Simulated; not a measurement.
SiH4O4: molecular dynamics (part 5 of 5)

Continued. System: SiH4O4. Method: UKS BLYP/STO-3G. It belongs to a series of runs on one base structure; here: dynamics from the start.

Geometry of the input (Å):
```
Si -0.3980  -0.3405  -0.1652
O  1.4442  0.1206  0.6520
O  -0.4413  -1.1613  1.1601
H  0.7411  -0.6999  1.3345
O  -1.2099  1.0336  -0.4280
O  -0.0835  -0.9985  -1.5871
H  1.5296  0.9661  1.0886
H  -1.5665  1.5254  0.3077
H  -0.0156  -0.4454  -2.3626
```

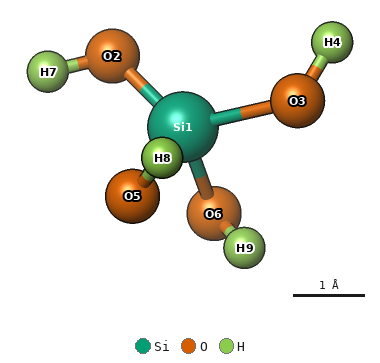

The geometry at step 137 of the log (ball-and-stick view, seen at a tilt; atoms are numbered from 1 in the order of the input).

### Trajectory as extended XYZ, continued
```
9
Properties=species:S:1:pos:R:3:forces:R:3 step=122 time_fs=61.0 energy=-15921.33409 temperature=1680.5
Si   -0.0526   -0.2499    0.0173   -5.9278  -0.2868  -0.5154
O     1.4275    0.3202    0.2479    4.1653   1.6231   0.9264
O    -0.9145   -1.3207    1.0715   -0.8369   1.0388  -0.5999
H    -0.3491   -1.8709    1.6910    1.3681  -0.6277   0.7874
O    -1.2380    0.9691   -0.3449   -1.0602   1.1391   0.3556
O    -0.0156   -1.0250   -1.4876   -0.2210  -0.8179  -2.0145
H     1.5573    1.3549    0.1071   -0.8008  -1.2359   0.0889
H    -2.0169    1.2483    0.3597    1.9452  -1.2521  -0.5658
H    -0.9840   -1.1042   -1.9540    1.3681   0.4194   1.5372
9
Properties=species:S:1:pos:R:3:forces:R:3 step=124 time_fs=62.0 energy=-15921.03401 temperature=1354.5
Si   -0.0399   -0.2434    0.0150   -6.9544  -0.9937  -0.2893
O     1.4187    0.3203    0.2446    5.4554   3.6309   0.8435
O    -0.9290   -1.3258    1.0733   -0.1758   0.7150  -0.1875
H    -0.3774   -1.9066    1.7154    0.8542   0.0259   0.0596
O    -1.2400    0.9702   -0.3414   -1.5456   1.2190   0.9727
O    -0.0088   -1.0312   -1.4910   -1.3704  -0.8415  -2.3175
H     1.5786    1.3978    0.0789   -1.0740  -2.8746   0.3607
H    -2.0148    1.2289    0.4143    2.3818  -1.3196  -1.1877
H    -1.0366   -1.1135   -1.9158    2.4287   0.4385   1.7455
9
Properties=species:S:1:pos:R:3:forces:R:3 step=126 time_fs=63.0 energy=-15920.88294 temperature=1189.7
Si   -0.0296   -0.2373    0.0125   -7.6212  -1.5976  -0.2592
O     1.4132    0.3225    0.2418    6.2815   4.4703   0.8385
O    -0.9436   -1.3305    1.0749    0.4569   0.2626   0.3438
H    -0.3975   -1.9419    1.7404    0.3262   0.7430  -0.7172
O    -1.2430    0.9721   -0.3374   -1.4833   1.0471   1.2226
O    -0.0029   -1.0379   -1.4957   -1.8758  -0.7404  -2.0859
H     1.5896    1.4139    0.0540   -1.1601  -3.3880   0.5116
H    -1.9901    1.1970    0.4578    2.2848  -1.1732  -1.3864
H    -1.0663   -1.1186   -1.8611    2.7910   0.3763   1.5323
9
Properties=species:S:1:pos:R:3:forces:R:3 step=128 time_fs=64.0 energy=-15921.00008 temperature=1316.8
Si   -0.0219   -0.2317    0.0099   -7.8402  -2.0771  -0.3499
O     1.4115    0.3274    0.2396    6.5244   4.3062   0.9053
O    -0.9580   -1.3350    1.0768    0.8696  -0.0017   0.6552
H    -0.4144   -1.9703    1.7587    0.0064   1.2344  -1.2340
O    -1.2469    0.9747   -0.3326   -0.9420   0.6924   1.0575
O     0.0019   -1.0450   -1.5017   -1.7763  -0.5278  -1.4794
H     1.5897    1.3980    0.0339   -1.0481  -2.9916   0.5253
H    -1.9439    1.1540    0.4883    1.7116  -0.8695  -1.1163
H    -1.0697   -1.1202   -1.7920    2.4944   0.2347   1.0362
9
Properties=species:S:1:pos:R:3:forces:R:3 step=130 time_fs=65.0 energy=-15921.25216 temperature=1589.3
Si   -0.0169   -0.2268    0.0072   -7.5489  -2.4285  -0.4872
O     1.4136    0.3348    0.2378    6.1015   2.9226   1.1299
O    -0.9719   -1.3394    1.0791    1.0352   0.0340   0.6383
H    -0.4311   -1.9871    1.7654   -0.0632   1.4069  -1.4032
O    -1.2513    0.9776   -0.3273    0.0128   0.2416   0.3817
O     0.0057   -1.0524   -1.5086   -0.9872  -0.2184  -0.6365
H     1.5799    1.3542    0.0187   -0.6979  -1.4913   0.3067
H    -1.8815    1.1027    0.5085    0.7023  -0.4725  -0.2838
H    -1.0497   -1.1196   -1.7130    1.4454   0.0055   0.3542
9
Properties=species:S:1:pos:R:3:forces:R:3 step=131 time_fs=65.5 energy=-15921.32830 temperature=1670.8
Si   -0.0154   -0.2247    0.0058   -7.2156  -2.5598  -0.5529
O     1.4161    0.3393    0.2372    5.6462   1.6557   1.3582
O    -0.9786   -1.3417    1.0804    1.0302   0.1716   0.5023
H    -0.4397   -1.9905    1.7638   -0.0070   1.3685  -1.3562
O    -1.2536    0.9792   -0.3244    0.5683   0.0282  -0.1258
O     0.0074   -1.0562   -1.5122   -0.3238  -0.0376  -0.1911
H     1.5723    1.3258    0.0124   -0.4249  -0.2081   0.0560
H    -1.8471    1.0751    0.5170    0.0997  -0.2767   0.3187
H    -1.0338   -1.1192   -1.6718    0.6269  -0.1418  -0.0092
9
Properties=species:S:1:pos:R:3:forces:R:3 step=133 time_fs=66.5 energy=-15921.23228 temperature=1567.9
Si   -0.0141   -0.2211    0.0028   -6.2745  -2.7432  -0.6488
O     1.4236    0.3487    0.2366    4.4738  -1.7439   2.0931
O    -0.9915   -1.3460    1.0831    0.8515   0.6834  -0.0165
H    -0.4565   -1.9877    1.7511    0.2825   1.0410  -1.0054
O    -1.2577    0.9822   -0.3190    1.4723  -0.2579  -1.1014
O     0.0106   -1.0638   -1.5195    1.2635   0.3262   0.5529
H     1.5547    1.2715   -0.0007    0.1981   3.1538  -0.7538
H    -1.7791    1.0183    0.5377   -0.9597   0.0174   1.5036
H    -0.9997   -1.1196   -1.5904   -1.3075  -0.4768  -0.6238
9
Properties=species:S:1:pos:R:3:forces:R:3 step=135 time_fs=67.5 energy=-15921.03481 temperature=1358.9
Si   -0.0151   -0.2184   -0.0004   -5.2201  -2.8202  -0.6949
O     1.4337    0.3571    0.2373    3.6172  -4.0126   2.7194
O    -1.0039   -1.3500    1.0859    0.4721   1.4585  -0.8044
H    -0.4706   -1.9751    1.7290    0.7829   0.4144  -0.3590
O    -1.2610    0.9851   -0.3141    1.6113  -0.3410  -1.1722
O     0.0146   -1.0712   -1.5264    2.2143   0.5927   0.9342
H     1.5388    1.2466   -0.0210    0.4744   5.3124  -1.4509
H    -1.7198    0.9616    0.5723   -1.3435   0.1849   1.7823
H    -0.9777   -1.1247   -1.5147   -2.6086  -0.7890  -0.9546
9
Properties=species:S:1:pos:R:3:forces:R:3 step=137 time_fs=68.5 energy=-15921.13453 temperature=1462.0
Si   -0.0178   -0.2167   -0.0038   -4.3088  -2.7816  -0.7313
O     1.4461    0.3632    0.2396    3.4793  -2.5610   2.3419
O    -1.0161   -1.3530    1.0881    0.0205   2.2814  -1.6352
H    -0.4771   -1.9587    1.7035    1.3545  -0.3209   0.3794
O    -1.2634    0.9879   -0.3099    1.0467  -0.4136   0.0147
O     0.0198   -1.0782   -1.5328    1.5545   0.6733   1.1179
H     1.5270    1.2701   -0.0545    0.1599   3.6961  -1.1077
H    -1.6730    0.9067    0.6232   -1.0739   0.4034   0.7737
H    -0.9796   -1.1372   -1.4480   -2.2327  -0.9770  -1.1533
9
Properties=species:S:1:pos:R:3:forces:R:3 step=139 time_fs=69.5 energy=-15921.24342 temperature=1578.0
Si   -0.0220   -0.2160   -0.0075   -3.5483  -2.6406  -0.7898
O     1.4606    0.3679    0.2432    3.4526   0.5579   1.2720
O    -1.0282   -1.3547    1.0894   -0.1908   2.7406  -2.0933
H    -0.4708   -1.9452    1.6815    1.6649  -0.7659   0.8086
O    -1.2651    0.9903   -0.3057    0.3880  -0.5865   1.6231
O     0.0260   -1.0848   -1.5385   -0.1614   0.5850   1.3703
H     1.5167    1.3280   -0.0981   -0.2262   0.3696  -0.0660
H    -1.6364    0.8558    0.6811   -0.6891   0.7392  -0.6979
H    -1.0022   -1.1589   -1.3925   -0.6898  -0.9992  -1.4270
9
Properties=species:S:1:pos:R:3:forces:R:3 step=141 time_fs=70.5 energy=-15921.11141 temperature=1436.5
Si   -0.0274   -0.2162   -0.0115   -2.8080  -2.4298  -0.8569
O     1.4771    0.3728    0.2477    3.0500   2.6868   0.3250
O    -1.0405   -1.3548    1.0895    0.1463   2.5363  -1.8955
H    -0.4490   -1.9386    1.6668    1.3929  -0.6151   0.6412
O    -1.2666    0.9924   -0.3005   -0.0153  -0.7766   2.8210
O     0.0320   -1.0911   -1.5434   -1.7511   0.4106   1.6605
H     1.5045    1.3900   -0.1425   -0.3526  -1.9982   0.8082
H    -1.6065    0.8119    0.7327   -0.4980   1.0779  -1.7993
H    -1.0314   -1.1901   -1.3506    0.8359  -0.8920  -1.7043
9
Properties=species:S:1:pos:R:3:forces:R:3 step=143 time_fs=71.5 energy=-15920.91899 temperature=1227.6
Si   -0.0338   -0.2172   -0.0157   -2.0265  -2.1854  -0.8984
O     1.4955    0.3793    0.2523    2.2979   3.5210  -0.2954
O    -1.0526   -1.3534    1.0884    0.9699   1.8498  -1.2455
H    -0.4141   -1.9376    1.6580    0.6074  -0.0283   0.0576
O    -1.2681    0.9941   -0.2937   -0.1644  -0.8976   3.3940
O     0.0371   -1.0971   -1.5472   -2.7102   0.2224   1.8635
H     1.4890    1.4338   -0.1794   -0.2780  -3.0865   1.2956
H    -1.5815    0.7783    0.7673   -0.5045   1.3270  -2.3089
H    -1.0530   -1.2299   -1.3250    1.8083  -0.7223  -1.8625
9
Properties=species:S:1:pos:R:3:forces:R:3 step=144 time_fs=72.0 energy=-15920.86875 temperature=1173.0
Si   -0.0373   -0.2180   -0.0180   -1.6278  -2.0628  -0.8999
O     1.5052    0.3834    0.2546    1.8431   3.5932  -0.5048
O    -1.0584   -1.3522    1.0875    1.4490   1.4675  -0.8940
H    -0.3939   -1.9376    1.6542    0.1436   0.2948  -0.2560
O    -1.2689    0.9947   -0.2895   -0.1699  -0.9210   3.4649
O     0.0390   -1.1000   -1.5488   -2.9532   0.1372   1.9148
H     1.4801    1.4451   -0.1935   -0.2000  -3.2853   1.4192
H    -1.5708    0.7661    0.7766   -0.5614   1.4087  -2.3587
H    -1.0578   -1.2525   -1.3188    2.0766  -0.6322  -1.8855
9
Properties=species:S:1:pos:R:3:forces:R:3 step=146 time_fs=73.0 energy=-15920.92902 temperature=1239.6
Si   -0.0446   -0.2201   -0.0227   -0.8521  -1.8385  -0.8530
O     1.5254    0.3930    0.2589    0.8671   3.2321  -0.7482
O    -1.0695   -1.3493    1.0855    2.3170   0.8413  -0.3451
H    -0.3537   -1.9348    1.6440   -0.6904   0.7966  -0.7323
O    -1.2705    0.9955   -0.2796   -0.0741  -0.8825   3.2053
O     0.0415   -1.1059   -1.5509   -3.0266   0.0071   1.9115
H     1.4613    1.4440   -0.2112   -0.0090  -3.1627   1.4620
H    -1.5535    0.7520    0.7784   -0.7573   1.4764  -2.0779
H    -1.0521   -1.3019   -1.3199    2.2255  -0.4697  -1.8223
9
Properties=species:S:1:pos:R:3:forces:R:3 step=148 time_fs=74.0 energy=-15921.18365 temperature=1517.9
Si   -0.0523   -0.2228   -0.0277   -0.1662  -1.6618  -0.7347
O     1.5462    0.4046    0.2628   -0.0936   2.1942  -0.7029
O    -1.0791   -1.3458    1.0832    2.9060   0.5068  -0.0922
H    -0.3199   -1.9246    1.6271   -1.2343   1.0065  -0.9210
O    -1.2722    0.9958   -0.2678    0.1652  -0.7059   2.3668
O     0.0422   -1.1118   -1.5520   -2.5611  -0.0230   1.7649
H     1.4423    1.4131   -0.2152    0.1724  -2.3282   1.1867
H    -1.5436    0.7520    0.7606   -1.0552   1.3858  -1.2552
H    -1.0255   -1.3559   -1.3383    1.8669  -0.3745  -1.6125
9
Properties=species:S:1:pos:R:3:forces:R:3 step=150 time_fs=75.0 energy=-15921.45767 temperature=1815.8
Si   -0.0599   -0.2261   -0.0329    0.3453  -1.5433  -0.5470
O     1.5669    0.4175    0.2662   -0.8842   0.2914  -0.2076
O    -1.0870   -1.3420    1.0809    3.1402   0.4764  -0.1305
H    -0.2977   -1.9049    1.6015   -1.4112   0.9130  -0.8213
O    -1.2737    0.9957   -0.2545    0.5727  -0.3700   0.8931
O     0.0414   -1.1176   -1.5520   -1.5067   0.1386   1.4825
H     1.4250    1.3604   -0.2081    0.2324  -0.5800   0.4408
H    -1.5439    0.7650    0.7312   -1.4492   1.0987   0.1439
H    -0.9813   -1.4136   -1.3721    0.9606  -0.4247  -1.2539
```

### Key numbers

| quantity | value |
| --- | --- |
| outcome | finished |
| mean temperature over the second half | 1573 K |
| trajectory | 150 steps, 75 fs |
| ensemble | nve |
| temperature in the input | 100.0 K |
| time step | 0.5 fs |
| potential energy (last step) | −15921.4579 eV |
| mean-field energy (last step) | −15921.4579 eV |
| largest force (length of the vector) (last step) | 3.179 eV/Å |
| hardware | 1 thread of Intel Xeon @ 2.50GHz (Skylake/Cascade Lake), 189 GiB of memory available, shared host |
| wall time | 9.5 min |
| peak memory | 0.12 GiB |

### Notes

So short a trajectory is not equilibrated.
